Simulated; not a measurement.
**Single-point calculation of SnGeH₂**

System: SnGeH₂ (slab, 16 atoms in the cell).
Method: DFT PBE+D3(BJ), scalar-relativistic, plane waves, PAW, no spin polarisation.

It belongs to a series of runs on one base structure; here: the slab alone at its places under the adsorbate. Figures and captions count atoms from 1; the log counts them from 0 in places.

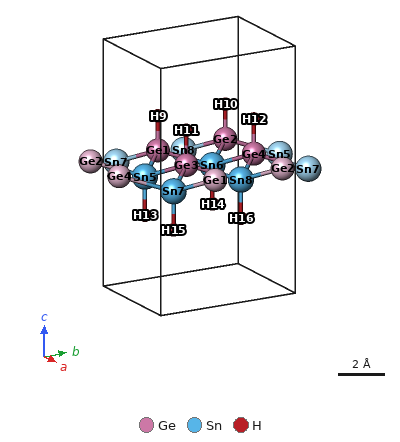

**Figure 1.** The structure as given in the input (ball-and-stick view of the cell of the calculation, with the vacuum cut short, seen slightly off an axis; neighbours outside the cell are drawn fainter; atoms are numbered from 1 in the order of the input).

Input file:
```yaml
crystal:
  lattice:
    - [8.7322753762, 0.0, 0.0]
    - [-4.3661376881, 7.5623723086, 0.0]
    - [0.0, 0.0, 24.3932182942]
  atoms:
    - { symbol: Ge, position: [0.1666666667, 0.3333333333, 0.4639211653] }
    - { symbol: Ge, position: [0.1671656713, 0.8335828356, 0.4643464885] }
    - { symbol: Ge, position: [0.6664171644, 0.3328343287, 0.4643464885] }
    - { symbol: Ge, position: [0.6664171644, 0.8335828356, 0.4643464885] }
    - { symbol: Sn, position: [0.3333402574, 0.1666597426, 0.4317501361] }
    - { symbol: Sn, position: [0.3333402574, 0.6666805148, 0.4317501361] }
    - { symbol: Sn, position: [0.8333194852, 0.1666597426, 0.4317501361] }
    - { symbol: Sn, position: [0.8333333333, 0.6666666667, 0.4326362084] }
    - { symbol: H, position: [0.1666666667, 0.3333333333, 0.5274793261] }
    - { symbol: H, position: [0.1691404716, 0.8345702358, 0.528010192] }
    - { symbol: H, position: [0.6654297642, 0.3308595284, 0.528010192] }
    - { symbol: H, position: [0.6654297642, 0.8345702358, 0.528010192] }
    - { symbol: H, position: [0.3339176269, 0.1660823731, 0.360668205] }
    - { symbol: H, position: [0.3339176269, 0.6678352538, 0.360668205] }
    - { symbol: H, position: [0.8321647462, 0.1660823731, 0.360668205] }
    - { symbol: H, position: [0.8333333333, 0.6666666667, 0.3615553689] }
basis:
  ecutwfc: 600.0
  fft_grid_basis: typed
kpoints:
  mp_grid: { grid: [6, 6, 1] }
hamiltonian:
  xc: pbe
  dispersion: d3bj
  pseudopotentials: { kind: paw }
scf:
  occupations: { method: gaussian, width: 0.05 }
output:
  forces: true
  eigenvalues: true
  write_density: true
  volumetric_format: npy
efield:
  axis: 3
  dipole_correction: true
  ramp_width: 0.04
```

Hardware: 4 threads of Arm Neoverse V1, 24 GiB of memory available, shared host.

Command:
```bash
dft run input.yaml --threads 4 --pin off --max-ram 8847MiB --backend cpu --events-out ev --progress --plain --runs-dir out
```

Output:
```
Engine: dft, aarch64-unknown-linux-gnu
Pseudopotentials: kind: paw
Pseudopotential: Ge, paw, valence charge 14, recommended cutoff 420 eV (normal), Ge.paw
Pseudopotential: Sn, paw, valence charge 14, recommended cutoff 420 eV (normal), Sn.paw
Pseudopotential: H, paw, valence charge 1, recommended cutoff 420 eV (normal), H.paw
Functional definition: PBE
  parameter kappa = 0.804
  parameter beta = 0.06672455060314922
  exchange = pbe_x(kappa = kappa, mu = beta*pi^2/3)
  correlation = pbe_c(beta = beta)
Crystal: 16 atoms, lattice volume = 1610.848 Å³
Basis set: ecut = 600 eV, 53791 PW (Γ), exchange–correlation on 144×144×400 points (8 copies of the dense FFT grid, shifted against one another)
Bands: 76, of which v1, the nominal top of the filled ones, is band 60 counted from 1 (59 counted from 0)
Symmetry: 6 space group operations
Space group: P3m1 (ITA 156), of the structure as read, at distance tolerance 1.2e-4 Å
k-points: 7 of 36 (time reversal used)
Non-local potential: Ge, projectors of the file, l = 0: 2, l = 1: 2, l = 2: 3, l = 3: 1
Non-local potential: Sn, projectors of the file, l = 0: 2, l = 1: 2, l = 2: 2, l = 3: 2
Non-local potential: H, projectors of the file, l = 0: 2, l = 1: 1
PAW form: soft (Blöchl's): semilocal exchange-correlation on the pseudo side does not see the compensation charge
PAW one-centre angular grid: Ge, 590 points (default); XC on 64 Gauss nodes
PAW one-centre angular grid: Sn, 590 points (default); XC on 64 Gauss nodes
PAW one-centre angular grid: H, 110 points (default); XC on 64 Gauss nodes
Initial density: superposition of atomic densities (neutral atoms: chi_scale 0, normalization atom), corrected by the library's trained network
Initial wavefunctions: pseudopotential atomic-orbital guess
Functional: x = pbe(κ = 0.804, μ = 0.2195149727645171), c = pbe(β = 0.06672455060314922)
SCF iter   1: F=—  HF=-41402.448896 eV  |F-HF|=—  |Δ(HF+E_count)|=         —  Δρ=9.17e-4  dr2=3.69e-2  ethr=1.77e-3  p=0.043 e·Å  D=4.85e-3 V/Å  ΔV_dip=-0.12 eV  dr2_dipole=2.29e-3  V_vac-E_F(+/−)=4.71/4.82 eV  ⟨swp⟩=9.1  Hψ=2521  notcnv=0  defer=10
efield: sawtooth ramp at fractional position 0.9243 (placed from the atoms, in the widest stretch of the axis that holds none; the zero of the levels goes with the place), width 0.0400; the density the first Hamiltonian is built on has a dipole p = 0.043 e·Å; the dipole correction subtracts the counter field D = 4.85e-3 V/Å, which shifts the + side's vacuum level by -0.12 eV against the − side's; the planar-averaged density in the ramp window peaks in size at 1.0e-6 e/Å³
preconditioner: auto → Resta (q_TF=auto, 1.770 Å⁻¹)  ε∞=1.5  [insulator: Δε(μ)=0.719 eV  Ē_g=8.389 eV  σ=0.050 eV  W_gap=1.00  n_scr=162 (ndim 8)  ℏωp=5.9 eV  f_vac=0.770  D(μ)=0.00/eV (n_scr^D=0)  ε∞_Penn≈1.5  vacuum switching on, ρ_ref=5.1e-3 e/Å³]
SCF iter   2: F=—  HF=-41402.444883 eV  |F-HF|=—  |Δ(HF+E_count)|=   4.01e-3  Δρ=5.30e-4  dr2=1.65e-2  ethr=3.07e-5  p=0.112 e·Å  D=1.26e-2 V/Å  ΔV_dip=-0.31 eV  dr2_dipole=2.39e-3  V_vac-E_F(+/−)=4.52/4.83 eV  ⟨swp⟩=3.1  Hψ=1122  notcnv=0  defer=73
SCF iter   3: F=—  HF=-41402.442274 eV  |F-HF|=—  |Δ(HF+E_count)|=   2.61e-3  Δρ=2.47e-4  dr2=2.19e-3  ethr=1.37e-5  p=0.064 e·Å  D=7.18e-3 V/Å  ΔV_dip=-0.18 eV  dr2_dipole=6.48e-5  V_vac-E_F(+/−)=4.56/4.73 eV  ⟨swp⟩=2.3  Hψ=580  notcnv=0  defer=73
SCF iter   4: F=—  HF=-41402.443237 eV  |F-HF|=—  |Δ(HF+E_count)|=   9.63e-4  Δρ=1.28e-4  dr2=3.06e-4  ethr=1.83e-6  p=0.071 e·Å  D=7.95e-3 V/Å  ΔV_dip=-0.19 eV  dr2_dipole=9.36e-6  V_vac-E_F(+/−)=4.50/4.70 eV  ⟨swp⟩=2.1  Hψ=879  notcnv=0  defer=73
SCF iter   5: F=—  HF=-41402.443255 eV  |F-HF|=—  |Δ(HF+E_count)|=   1.78e-5  Δρ=5.98e-5  dr2=5.74e-5  ethr=2.55e-7  p=0.067 e·Å  D=7.53e-3 V/Å  ΔV_dip=-0.18 eV  dr2_dipole=3.71e-10  V_vac-E_F(+/−)=4.49/4.68 eV  ⟨swp⟩=2.0  Hψ=867  notcnv=0  defer=73
SCF iter   6: F=—  HF=-41402.443263 eV  |F-HF|=—  |Δ(HF+E_count)|=   8.58e-6  Δρ=1.86e-5  dr2=9.08e-6  ethr=4.78e-8  p=0.066 e·Å  D=7.44e-3 V/Å  ΔV_dip=-0.18 eV  dr2_dipole=6.95e-9  V_vac-E_F(+/−)=4.49/4.67 eV  ⟨swp⟩=2.0  Hψ=916  notcnv=0  defer=73
SCF iter   7: F=—  HF=-41402.443262 eV  |F-HF|=—  |Δ(HF+E_count)|=   1.87e-6  Δρ=1.02e-5  dr2=1.38e-6  ethr=7.57e-9  p=0.066 e·Å  D=7.44e-3 V/Å  ΔV_dip=-0.18 eV  dr2_dipole=1.71e-9  V_vac-E_F(+/−)=4.49/4.67 eV  ⟨swp⟩=2.0  Hψ=879  notcnv=0  defer=73
SCF iter   8: F=-41402.443261 eV  HF=-41402.443261 eV  |F-HF|=2.19e-8  |Δ(HF+E_count)|=   5.85e-7  Δρ=1.84e-6  dr2=4.01e-8  ethr=8.33e-11  p=0.066 e·Å  D=7.45e-3 V/Å  ΔV_dip=-0.18 eV  dr2_dipole=2.24e-11  V_vac-E_F(+/−)=4.49/4.67 eV  ⟨swp⟩=14.6  Hψ=3279  notcnv=0
SCF 1 converged in 8 iterations: F = -41402.443261 eV  dr2 = 4.01e-8
  greatest PAW one-centre occupation: 0.998 electrons in one spin orbital (limit 2), on the Ge atom at site 0 (counted from 0), in its partial waves of l = 2
SCF converged after 8 iterations
Free energy (F): -41402.443261 eV
Harris-Foulkes:  -41402.443261 eV  (|F-HF|=2.19e-8)
Internal energy: -41402.443261 eV  (E = F + TS)
E sigma→0 (E₀):  -41402.443261 eV
Fermi energy:    -2.726122 eV
Dipole field:    D = 0.007450 V/Å  (p = 0.066321 e·Å, saw-weighted, corrected)
Work function:   Φ+ = 4.4862 eV   Φ− = 4.6679 eV
Levels:          The Fermi level and band energies are counted from a zero that moves with the ramp; work functions are not
--- Per-component energies (eV) ---
  E_band       = -2338.370464
  E_kinetic    = 1295.608577
  E_local      = -77947.031354  (includes V_loc(G=0)·N_el)
  E_nonlocal   = 1561.879586
  E_hartree    = 38088.888161
  E_xc         = -1895.094419
  E_vxc        = -723.956758  (∫ρ·V_xc dr)
  E_paw        = -24643.577861  (= ΣΔE_a)
  E_vpaw       = -2702.602261  (= ΣTr[D̂ρ^β])
  E_aug_tail   = -0.000131  (compensation charges beyond the density's cutoff)
  E_efield     = 0.000247  (sawtooth field / dipole correction)
  E_vefield    = -0.076237  (∫n·V_field dr)
  E_ewald      = 22138.233372
  E_disp       = -1.349439  (pairwise vdW)
  E_smearing   = -0.000000  (= −TS)
  E_closure    = -0.000000  (closes the sum)
  Σ components = -41402.443261   (vs F -41402.443261, Δ=0.00e0)
--- Forces (eV/Å), atoms counted from 1 ---
  atom   1  Ge    -0.00000000    -0.00000000    -0.03646008
  atom   2  Ge     0.00408312     0.00235739     0.00645359
  atom   3  Ge     0.00000000    -0.00471478     0.00645359
  atom   4  Ge    -0.00408312     0.00235739     0.00645359
  atom   5  Sn     0.01196430    -0.00690759     0.00056219
  atom   6  Sn     0.00000000     0.01381519     0.00056219
  atom   7  Sn    -0.01196430    -0.00690759     0.00056219
  atom   8  Sn     0.00000000     0.00000000    -0.00253488
  atom   9  H      0.00000000    -0.00000000     0.02988011
  atom  10  H     -0.00364468    -0.00210426    -0.00762956
  atom  11  H     -0.00000000     0.00420851    -0.00762956
  atom  12  H      0.00364468    -0.00210426    -0.00762956
  atom  13  H     -0.00385460     0.00222546     0.00461225
  atom  14  H      0.00000000    -0.00445091     0.00461225
  atom  15  H      0.00385460     0.00222546     0.00461225
  atom  16  H     -0.00000000     0.00000000    -0.00290645
  max |Σ_I F_I| component: 2.59e-5 eV/Å
--- Band table (eV; the first three rows and the last of 7) ---
  k-point 0: bands = ["-27.0026", "-27.0026", "-26.9964", "-26.9963", "-26.9963", "-26.9962", "-26.9957", "-26.9957", "-26.9853", "-26.9785", "-26.9785", "-26.9777", "-26.9463", "-26.9463", "-26.9406", "-26.9406", "-26.9404", "-26.9394", "-26.9394", "-26.9387", "-23.9676", "-23.9671", "-23.9671", "-23.9638", "-23.9548", "-23.9548", "-23.9444", "-23.9444", "-23.9424", "-23.9362", "-23.9345", "-23.9345", "-23.8913", "-23.8903", "-23.8903", "-23.8877", "-23.8863", "-23.8863", "-23.8817", "-23.8817", "-13.2917", "-11.8206", "-11.8129", "-11.8129", "-10.0369", "-10.0341", "-10.0341", "-8.8277", "-6.4134", "-6.4134", "-6.4082", "-5.6600", "-5.6600", "-5.6553", "-5.4096", "-4.4322", "-4.4322", "-4.4222", "-3.0799", "-3.0799", "-2.3748", "-1.3260", "-1.3107", "-1.3107", "0.5362", "0.5362", "0.5570", "0.6085", "0.7365", "0.7365", "1.2896", "1.2968", "1.2987", "1.2987", "1.9640", "2.0510"]
  k-point 1: bands = ["-27.0028", "-27.0028", "-26.9972", "-26.9971", "-26.9959", "-26.9959", "-26.9951", "-26.9950", "-26.9853", "-26.9785", "-26.9785", "-26.9778", "-26.9463", "-26.9462", "-26.9405", "-26.9405", "-26.9404", "-26.9394", "-26.9394", "-26.9387", "-23.9671", "-23.9665", "-23.9663", "-23.9638", "-23.9543", "-23.9536", "-23.9452", "-23.9452", "-23.9432", "-23.9369", "-23.9351", "-23.9344", "-23.8911", "-23.8902", "-23.8900", "-23.8877", "-23.8864", "-23.8862", "-23.8821", "-23.8819", "-13.2309", "-12.0083", "-11.8321", "-11.8271", "-9.9975", "-9.9958", "-9.8160", "-8.8387", "-6.3763", "-6.3761", "-6.3712", "-5.6623", "-5.6586", "-5.6208", "-5.4188", "-4.6938", "-4.6861", "-4.3643", "-3.9118", "-3.2169", "-1.5944", "-1.2890", "-0.8797", "-0.8717", "0.5593", "0.6001", "0.6101", "0.6406", "0.6956", "0.9690", "1.2882", "1.3242", "1.3272", "1.4223", "2.0301", "2.1009"]
  k-point 2: bands = ["-27.0032", "-27.0032", "-26.9977", "-26.9976", "-26.9959", "-26.9959", "-26.9942", "-26.9942", "-26.9853", "-26.9785", "-26.9783", "-26.9779", "-26.9462", "-26.9462", "-26.9405", "-26.9404", "-26.9402", "-26.9396", "-26.9394", "-26.9388", "-23.9663", "-23.9649", "-23.9644", "-23.9639", "-23.9527", "-23.9501", "-23.9474", "-23.9471", "-23.9451", "-23.9401", "-23.9355", "-23.9344", "-23.8907", "-23.8897", "-23.8889", "-23.8878", "-23.8867", "-23.8858", "-23.8831", "-23.8823", "-13.0511", "-12.3906", "-11.8593", "-11.8542", "-9.9201", "-9.9188", "-9.3969", "-8.8947", "-6.2622", "-6.2610", "-6.1923", "-5.6930", "-5.6862", "-5.5365", "-5.4598", "-5.1403", "-5.1301", "-4.8923", "-4.1764", "-3.5347", "-1.1961", "-1.0087", "0.0842", "0.0860", "0.6499", "0.7722", "0.7825", "0.8391", "0.8703", "1.2508", "1.3855", "1.3869", "1.5480", "1.6684", "1.8874", "1.8900"]
  k-point 6: bands = ["-27.0038", "-27.0031", "-26.9977", "-26.9974", "-26.9973", "-26.9948", "-26.9947", "-26.9932", "-26.9852", "-26.9785", "-26.9781", "-26.9781", "-26.9462", "-26.9462", "-26.9404", "-26.9404", "-26.9399", "-26.9397", "-26.9396", "-26.9388", "-23.9650", "-23.9645", "-23.9638", "-23.9621", "-23.9508", "-23.9505", "-23.9501", "-23.9467", "-23.9424", "-23.9422", "-23.9409", "-23.9332", "-23.8906", "-23.8891", "-23.8880", "-23.8875", "-23.8869", "-23.8862", "-23.8834", "-23.8831", "-12.5985", "-12.5938", "-12.5900", "-11.4241", "-10.3207", "-9.1861", "-9.1858", "-9.1796", "-6.0945", "-5.8914", "-5.8665", "-5.8636", "-5.8564", "-5.7306", "-5.5223", "-5.5176", "-5.5153", "-4.4556", "-4.4546", "-4.4505", "0.1229", "0.1250", "0.1268", "0.4930", "0.4942", "0.4988", "1.0177", "1.0193", "1.0231", "1.0613", "1.0913", "1.0989", "1.8708", "1.8743", "1.8805", "2.1328"]
```

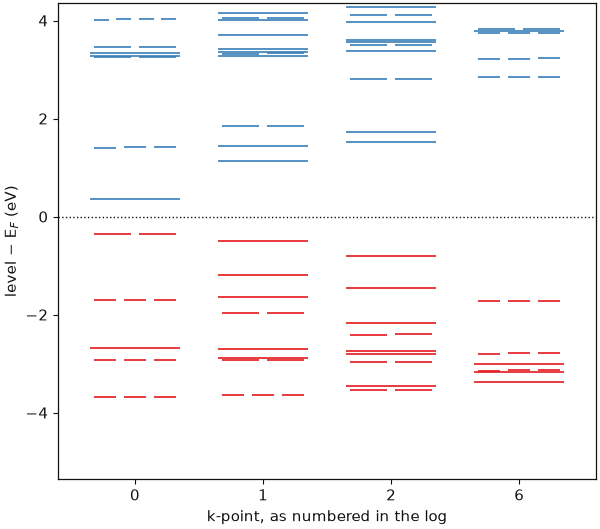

**Figure 2.** Kohn–Sham levels near the Fermi level (dotted) at the few k-points that the log prints; levels within 0.02 eV of each other stand side by side. Among these points the highest filled and lowest empty levels are 0.71 eV apart, which is the gap on the mesh.

Key numbers:

- outcome: converged
- electrons treated: 120
- free energy: −41402.4433 eV
- work function, top face: 4.49 eV
- work function, bottom face: 4.67 eV
- Fermi energy: −2.726 eV
- gap on the k-point mesh: 0.71 eV
- work function (upper face): 4.49 eV
- largest force (length of the vector): 0.036 eV/Å
- wall time: 46 s (CPU time 3 min)
- peak memory: 4.7 GiB
